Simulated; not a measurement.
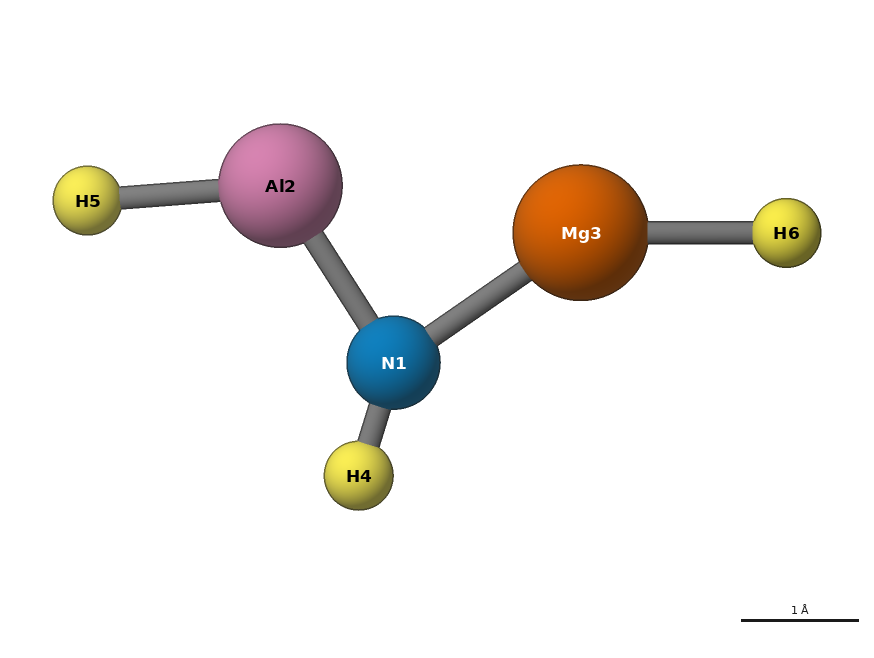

Orthographic view with a scale bar. Charge −1, singlet. The computed structure is the end point of a PBE0-D4/def2-TZVPD optimisation. No frequency run is at hand to confirm it as a minimum.

Give an XYZ file in the frame of the picture: x to the right, y up, z towards the viewer, origin at the mean of the atomic positions.

```xyz
6
AlH3MgN
N   -0.18  -0.69  -0.03
Al  -1.15   0.82  -0.07
Mg   1.42   0.42   0.12
H   -0.48  -1.66  -0.08
H   -2.80   0.70  -0.20
H    3.19   0.42   0.26
```

The PBE0-D4/def2-TZVPD relaxation behind this (6 atoms in its input) took 60 s (wall time) on 2 threads of Intel Xeon 6975P-C. The host was shared, and the program was a development build.
